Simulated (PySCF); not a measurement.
# Run report: BH₂Br, geometry relaxation

- system: BH₂Br
- method: RKS PBE0-D4/def2-TZVP, density fitting (PySCF 2.14.0)

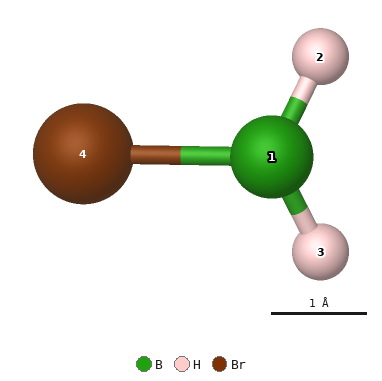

*The structure as given in the input (ball-and-stick view, seen on its broad side; atoms are numbered from 1 in the order of the input).*

Bond lengths as drawn: B–Br 2.02 Å and B–H 1.19 Å.

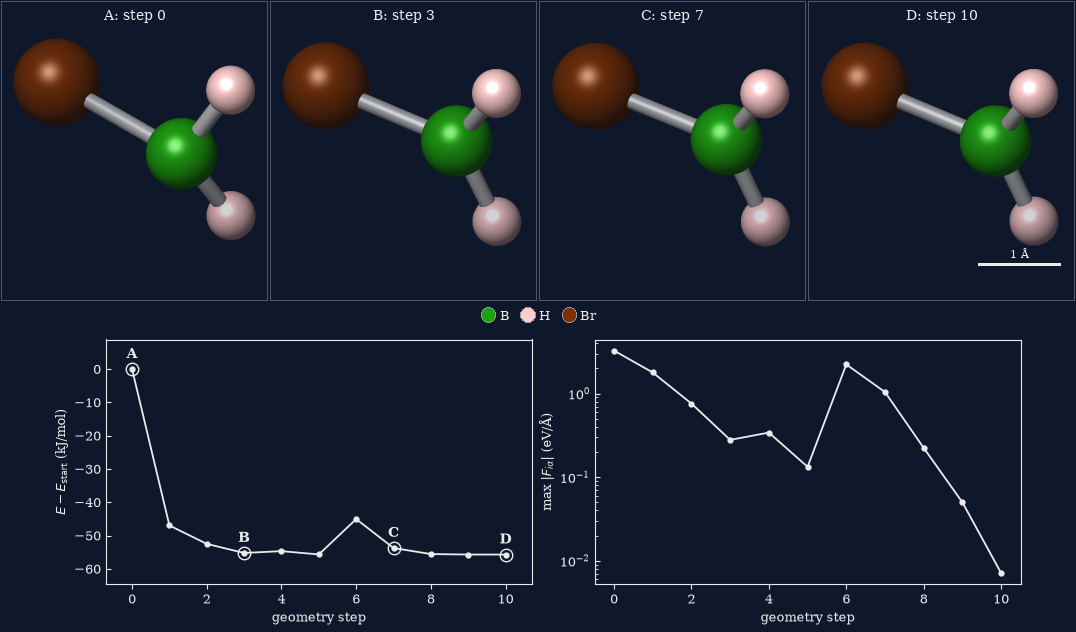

*Frames of the relaxation (ball-and-stick view, seen at a tilt) above the curves, on which the letters mark them (the first geometry is step 0 here and step 1 in the log).*

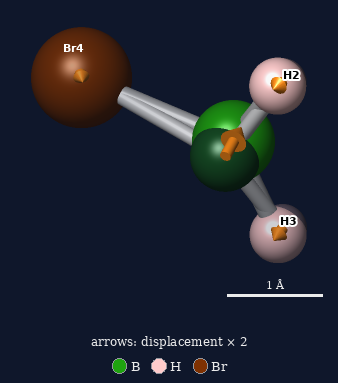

*Start (faint) and end (solid) with the displacements as orange arrows, magnified 2 times (ball-and-stick view, seen at a tilt). The two geometries are laid on each other by the best rigid fit.*

The atom that moves furthest after the best rigid fit is B1 (0.25 Å). By element the largest moves are B 0.25 Å, H 0.10 Å, Br 0.07 Å. Among the contacts that change: B1–Br4 2.017 → 1.891 Å, B1–H2 1.195 → 1.188 Å. Among the angles that change: H2–B1–Br4 111.9° → 117.8°, H2–B1–H3 119.4° → 124.4°. After 10 geometry steps the energy has fallen by 55.7 kJ/mol. Largest force component: 3.3 eV/Å at the start, 0.0071 eV/Å at the end. (Atoms are counted from 1 in the order of the input.)

These pictures come from the run below.

Input file
```python
import json, numpy as np
from pyscf import gto, scf, dft, mp, cc
EV, BOHR = 27.211386245988, 0.529177210903
mol = gto.M(atom="""
B -0.430858 -0.534995 -0.140425
H -0.763169 -0.617203 -1.285225
H -0.127341 -1.525106 0.455647
Br -1.686013 0.629833 0.925283
""", basis="def2-tzvp", charge=0, spin=0, max_memory=7225, verbose=0)
def mean_field(mol, dm=None):
    mf = dft.RKS(mol, xc="pbe0").density_fit()
    mf.conv_tol = 1e-9; mf.grids.level = 4
    mf.kernel(dm0=dm)
    if not mf.converged: mf = mf.newton().run(mf.mo_coeff, mf.mo_occ)
    assert mf.converged
    return mf
def d4(mol):
    from pyscf.dispersion.dftd4 import DFTD4Dispersion
    real = gto.M(atom=[(mol.atom_pure_symbol(i), mol.atom_coord(i)) for i in range(4)], unit='B', charge=mol.charge, spin=None, basis='def2-svp', verbose=0)
    r = DFTD4Dispersion(real, xc="pbe0", atm=True).get_dispersion(grad=True); return r["energy"], r["gradient"]
def energy_and_gradient(mol, dm=None):
    mf = mean_field(mol, dm); e, g = d4(mol)
    return mf, (mf.e_tot + e) * EV, (mf.nuc_grad_method().kernel()[:4] + g) * EV / BOHR
out = {}
# rational-function steps on a BFGS-updated Hessian; the first Hessian (eV/A^2) comes from GFN2-xTB
H = np.load("h0.npy"); x = mol.atom_coords(unit="A").ravel(); dm = old = None; trust = 0.2; steps = []
for it in range(90):
    mol.set_geom_(x.reshape(-1, 3), unit="A"); mf, e, g = energy_and_gradient(mol, dm); g = g.ravel(); dm = mf.make_rdm1()
    print(f"relax step {it + 1}: E = {e:.6f} eV, largest force component {abs(g).max():.4f} eV/A", flush=True); steps.append([e, x.reshape(-1, 3).tolist(), (-g).reshape(-1, 3).tolist()])
    if abs(g).max() < 0.008: out['converged'] = True; break
    if old is not None:
        s, z = x - old[0], g - old[1]
        if s @ z > 1e-8: H = H + np.outer(z, z) / (s @ z) - np.outer(H @ s, H @ s) / (s @ H @ s)
        trust = max(0.03, trust / 2) if e > old[2] + 1e-4 else min(0.35, trust * 1.3)
    w, V = np.linalg.eigh(H); w = np.maximum(abs(w), 0.08); f = V.T @ g; M = np.diag(np.append(w, 0.0)); M[-1, :-1] = M[:-1, -1] = f
    dx = V @ (-f / (w - np.linalg.eigvalsh(M)[0])); big = np.linalg.norm(dx.reshape(-1, 3), axis=1).max(); dx *= min(1, trust / big)
    old = (x, g, e); x = x + dx
out.update(energy=e, forces=steps[-1][2], positions=steps[-1][1], steps=steps)
out['s2'] = mf.spin_square()[0]; out['nelec'] = mol.nelec
print(f"Total energy {out['energy']:.6f} eV, <S^2> {out['s2']:.4f}")
json.dump(out, open("out.json", "w"), default=float)
```

Launch command:
```bash
OMP_NUM_THREADS=4 python run.py
```

What the program printed
```
relax step 1: E = -70745.928224 eV, largest force component 3.2684 eV/A
relax step 2: E = -70746.414869 eV, largest force component 1.7900 eV/A
relax step 3: E = -70746.472081 eV, largest force component 0.7605 eV/A
relax step 4: E = -70746.500428 eV, largest force component 0.2796 eV/A
relax step 5: E = -70746.494695 eV, largest force component 0.3417 eV/A
relax step 6: E = -70746.505024 eV, largest force component 0.1331 eV/A
relax step 7: E = -70746.394965 eV, largest force component 2.2337 eV/A
relax step 8: E = -70746.484948 eV, largest force component 1.0440 eV/A
relax step 9: E = -70746.503829 eV, largest force component 0.2239 eV/A
relax step 10: E = -70746.505329 eV, largest force component 0.0500 eV/A
relax step 11: E = -70746.505365 eV, largest force component 0.0071 eV/A
Total energy -70746.505365 eV, <S^2> 0.0000
```

Trajectory as extended XYZ (Å, eV, eV/Å), 11 frames, from step=1 to step=11
```
4
Properties=species:S:1:pos:R:3:forces:R:3 step=1 energy=-70745.92822
B    -0.4309   -0.5350   -0.1404   -3.2684  -0.5884   0.8861
H    -0.7632   -0.6172   -1.2852    0.8543   0.6634  -0.1524
H    -0.1273   -1.5251    0.4556    0.9511   0.5252   0.1132
Br   -1.6860    0.6298    0.9253    1.4628  -0.6001  -0.8473
4
Properties=species:S:1:pos:R:3:forces:R:3 step=2 energy=-70746.41487
B    -0.6198   -0.5846   -0.0974    0.4076  -1.7900  -1.0825
H    -0.7176   -0.5655   -1.3087    0.2578   0.1689   0.5508
H    -0.0642   -1.4984    0.4803   -0.0316   0.5822  -0.2415
Br   -1.6059    0.6010    0.8809   -0.6339   1.0392   0.7734
4
Properties=species:S:1:pos:R:3:forces:R:3 step=3 energy=-70746.47208
B    -0.6684   -0.6817   -0.1303   -0.3364   0.7605   0.5196
H    -0.7867   -0.6049   -1.3143    0.0333  -0.0825   0.1298
H    -0.1281   -1.5453    0.4894   -0.0631   0.0552  -0.1336
Br   -1.4244    0.7848    0.9103    0.3657  -0.7334  -0.5162
4
Properties=species:S:1:pos:R:3:forces:R:3 step=4 energy=-70746.50043
B    -0.6476   -0.6299   -0.1112    0.0971  -0.1913  -0.1366
H    -0.6636   -0.5408   -1.3082   -0.0285   0.0482   0.2796
H    -0.0146   -1.4677    0.4703   -0.1549   0.2287  -0.0672
Br   -1.6838    0.5913    0.9032    0.0861  -0.0854  -0.0758
4
Properties=species:S:1:pos:R:3:forces:R:3 step=5 energy=-70746.49470
B    -0.6436   -0.6372   -0.1173   -0.1215  -0.1396  -0.0027
H    -0.7182   -0.5649   -1.2881    0.0700   0.0231  -0.3417
H    -0.0731   -1.4806    0.4714    0.2312  -0.2051   0.1127
Br   -1.5770    0.6363    0.8883   -0.1796   0.3215   0.2317
4
Properties=species:S:1:pos:R:3:forces:R:3 step=6 energy=-70746.50502
B    -0.6515   -0.6438   -0.1143   -0.0461   0.0352  -0.1331
H    -0.6898   -0.5484   -1.3011    0.0194  -0.0160   0.0625
H    -0.0579   -1.4845    0.4735    0.0485  -0.0552   0.0346
Br   -1.6123    0.6302    0.8962   -0.0217   0.0360   0.0361
4
Properties=species:S:1:pos:R:3:forces:R:3 step=7 energy=-70746.39496
B    -0.6740   -0.6231   -0.1592    1.2143  -0.8844   2.2337
H    -0.8442   -0.6660   -1.2959   -0.2102   0.0374  -0.9879
H     0.1384   -1.3700    0.4830   -1.0582   0.9513  -0.9846
Br   -1.6306    0.6124    0.9267    0.0541  -0.1043  -0.2611
4
Properties=species:S:1:pos:R:3:forces:R:3 step=8 energy=-70746.48495
B    -0.6611   -0.6329   -0.1354    0.4771  -0.4972   1.0440
H    -0.7718   -0.6125   -1.2981   -0.0828   0.0580  -0.5073
H     0.0397   -1.4261    0.4764   -0.4147   0.4703  -0.4256
Br   -1.6172    0.6248    0.9118    0.0205  -0.0311  -0.1109
4
Properties=species:S:1:pos:R:3:forces:R:3 step=9 energy=-70746.50383
B    -0.6528   -0.6461   -0.1117    0.0186   0.1503  -0.2239
H    -0.6835   -0.5497   -1.3039   -0.0203  -0.0471   0.1898
H    -0.0084   -1.4476    0.4783    0.0022  -0.0666   0.0395
Br   -1.6651    0.5969    0.8941   -0.0006  -0.0366  -0.0053
4
Properties=species:S:1:pos:R:3:forces:R:3 step=10 energy=-70746.50533
B    -0.6498   -0.6405   -0.1159    0.0165  -0.0160   0.0500
H    -0.7087   -0.5697   -1.2995   -0.0020   0.0007  -0.0314
H    -0.0039   -1.4435    0.4782   -0.0130   0.0143  -0.0166
Br   -1.6485    0.6078    0.8947   -0.0016   0.0011  -0.0019
4
Properties=species:S:1:pos:R:3:forces:R:3 step=11 energy=-70746.50537
B    -0.6494   -0.6401   -0.1147    0.0012   0.0007   0.0071
H    -0.7055   -0.5673   -1.2995   -0.0009   0.0002  -0.0042
H    -0.0049   -1.4438    0.4781   -0.0014   0.0009  -0.0011
Br   -1.6517    0.6060    0.8950    0.0010  -0.0017  -0.0017
```

Results in brief

| quantity | value |
| --- | --- |
| outcome | converged |
| total energy | −70746.5054 eV |
| largest force (length of the vector) at the end | 0.007 eV/Å |
| hardware | 4 threads of Oxide Virtual Turin-like, 27 GiB of memory available, shared host |
| wall time | 51 s (CPU time 2.9 min) |
| peak memory | 0.9 GiB |
